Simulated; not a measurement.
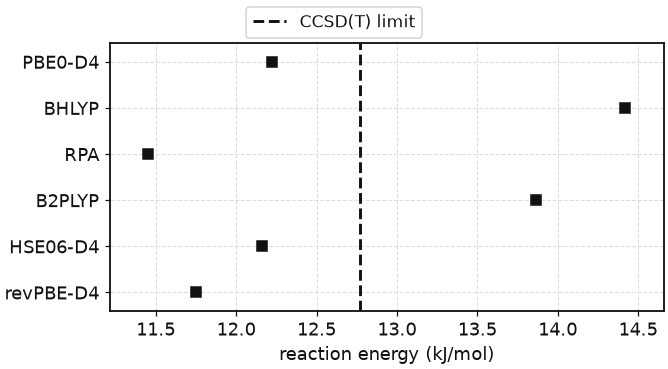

Electronic reaction energy of SiH₃SOCl (O[SiH](S)Cl) + BN₂H₅ (NBN) → SiNH₄SCl (N[SiH](S)Cl) + BNH₄O (NBO) (SMILES in brackets) at several levels (functionals in def2-TZVPP unless a basis is named), isolated molecules at PBE0-D4 triple-zeta geometries, minima by their frequencies, no zero-point or thermal terms. The line is frozen-core CCSD(T) at the basis limit (MP2 extrapolated from triple and quadruple zeta, plus CCSD(T) less MP2 in a smaller set). RPA and B2PLYP hold a correlation term that converges slowly with the basis, so part of the distance to the limit is basis error. No dispersion term is added to BHLYP and B2PLYP.

> What range do the values span, the line included?

From 11.5 kJ/mol (RPA) to 14.4 kJ/mol (BHLYP).

> Give the values.

| level | kJ/mol | less CCSD(T) limit |
| --- | --- | --- |
| PBE0-D4 | 12.2 | −0.5 |
| BHLYP | 14.4 | 1.7 |
| RPA | 11.5 | −1.3 |
| B2PLYP | 13.9 | 1.1 |
| HSE06-D4 | 12.2 | −0.6 |
| revPBE-D4 | 11.7 | −1.0 |
| CCSD(T) limit | 12.8 | 0.0 |
